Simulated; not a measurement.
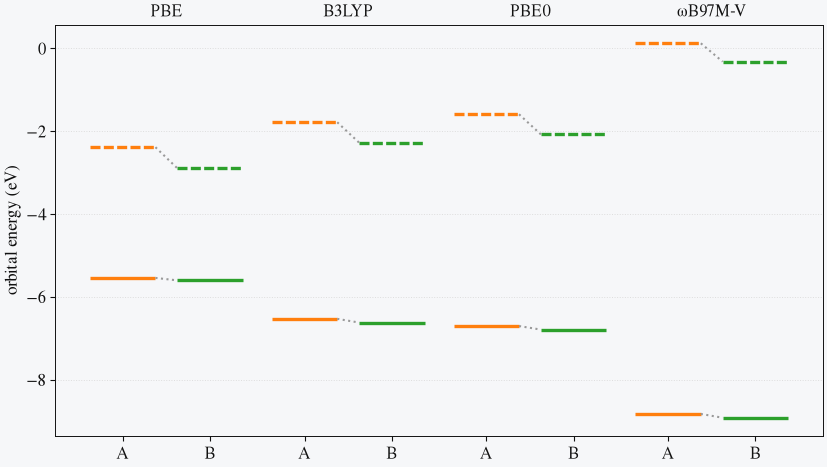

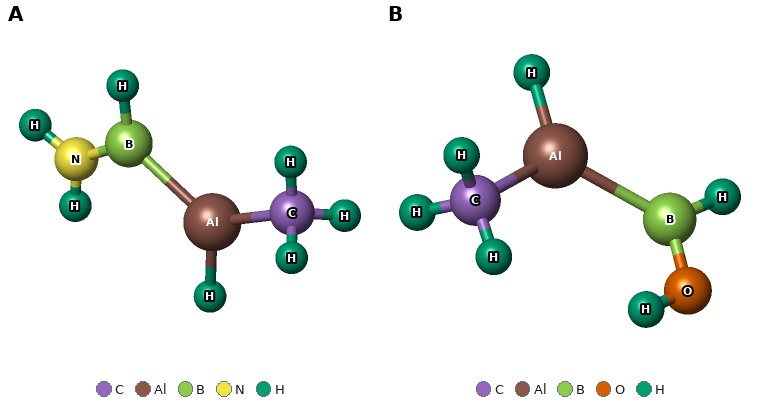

One change: A, CH₇AlBN (SMILES [CH3][AlH][BH]N), becomes B, CH₆AlBO (SMILES [CH3][AlH][BH]O). NH₂ on B is replaced by OH. HOMO (solid) and LUMO (dashed) computed in def2-TZVPP at PBE0-D4/def2-TZVP geometries, both minima by their frequencies, gas phase. Empty levels above zero depend strongly on the basis.

**What does the change do to HOMO and LUMO?**

PBE: the HOMO falls by 0.06 eV, the LUMO falls by 0.51 eV, and the separation goes from 3.16 to 2.71 eV. B3LYP: the HOMO falls by 0.09 eV, the LUMO falls by 0.49 eV, and the separation goes from 4.75 to 4.35 eV. PBE0: the HOMO falls by 0.09 eV, the LUMO falls by 0.49 eV, and the separation goes from 5.11 to 4.71 eV. ωB97M-V: the HOMO falls by 0.09 eV, the LUMO falls by 0.44 eV, and the separation goes from 8.95 to 8.60 eV.

**Do the functionals agree on the effect?**

They agree on the direction for both levels; the HOMO shift lies between −0.09 and −0.06 eV and the LUMO shift between −0.51 and −0.44 eV, while the separations themselves differ by up to 5.9 eV between functionals.

Known limits of this run: one conformer of each flexible molecule.
